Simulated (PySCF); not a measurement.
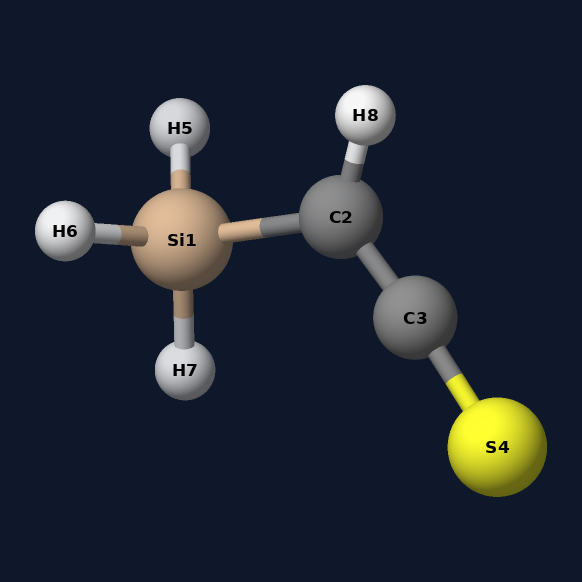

The computed structure is the end point of a GFN2-xTB optimisation. No frequency run is at hand to confirm it as a minimum. Properties computed with B3LYP/pcJ-1 indirect spin-spin coupling, non-relativistic, gas phase (PySCF 2.14.0). Isotopes: 13C, 1H, 33S, 29Si.

Give the spin–spin coupling constants of these pairs, with the number of bonds between them: Si1/H6, Si1/H5, C2/C3, C3/S4, C2/S4, C2/H7, C2/H5, C2/H6, H5/H7, Si1/S4, C3/H5, H5/H8, H7/H8.

```json
{"pair": "Si1, H6", "bonds apart": "1", "J (Hz)": "−226.8"}
{"pair": "Si1, H5", "bonds apart": "1", "J (Hz)": "−223.2"}
{"pair": "C2, C3", "bonds apart": "1", "J (Hz)": "105.9"}
{"pair": "C3, S4", "bonds apart": "1", "J (Hz)": "−29.0"}
{"pair": "C2, S4", "bonds apart": "2", "J (Hz)": "−2.3"}
{"pair": "C2, H7", "bonds apart": "2", "J (Hz)": "4.7"}
{"pair": "C2, H5", "bonds apart": "2", "J (Hz)": "4.7"}
{"pair": "C2, H6", "bonds apart": "2", "J (Hz)": "3.8"}
{"pair": "H5, H7", "bonds apart": "2", "J (Hz)": "5.7"}
{"pair": "Si1, S4", "bonds apart": "3", "J (Hz)": "−1.6"}
{"pair": "C3, H5", "bonds apart": "3", "J (Hz)": "6.0"}
{"pair": "H5, H8", "bonds apart": "3", "J (Hz)": "3.5"}
{"pair": "H7, H8", "bonds apart": "3", "J (Hz)": "6.2"}
```

The geometry is semi-empirical. Around Si such bond lengths and angles can be off by a tenth of an ångström or more and by several degrees, and values that hang on the shape move with them.

The B3LYP/pcJ-1 indirect spin-spin coupling run behind this (8 atoms in its input) took 33 s (wall time) on one thread of Arm Neoverse N1, with a peak memory of 0.74 GiB. The host was shared with other jobs.
